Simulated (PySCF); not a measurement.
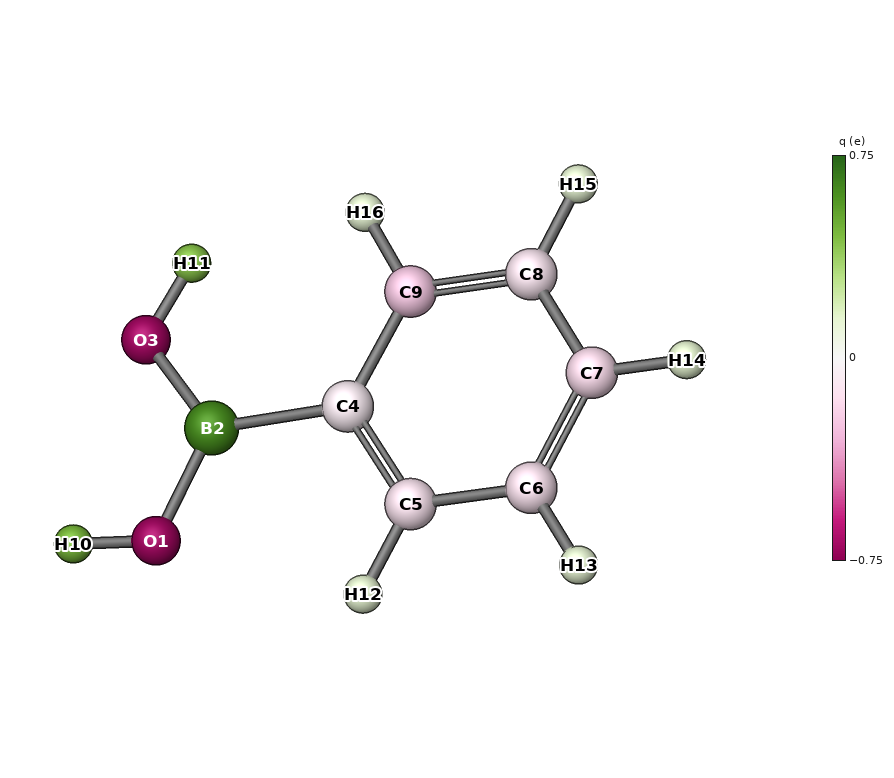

Atoms are coloured by their ESP-fitted charges. Computed geometry: PBE0-D3(BJ)/def2-SVP optimisation. No frequency run is at hand to confirm it as a minimum. Properties computed with PBE0/pcSseg-1, gas phase (PySCF 2.14.0).

Q: Which atom carries the highest charge (most positive or least negative)?

A: B2 (0.62 e).

Q: And the lowest?

A: O1 (−0.70 e).

Give the ESP-fitted charges atom by atom.

```
atom  value (e)
  O1      −0.70
  B2       0.62
  O3      −0.69
  C4      −0.07
  C5      −0.12
  C6      −0.12
  C7      −0.16
  C8      −0.10
  C9      −0.23
 H10       0.47
 H11       0.43
 H12       0.14
 H13       0.13
 H14       0.14
 H15       0.13
 H16       0.13
```

Time and hardware: the PBE0/pcSseg-1 NMR shielding run behind this (16 atoms in its input) needed 23 s (wall time) on one thread (processor not recorded).
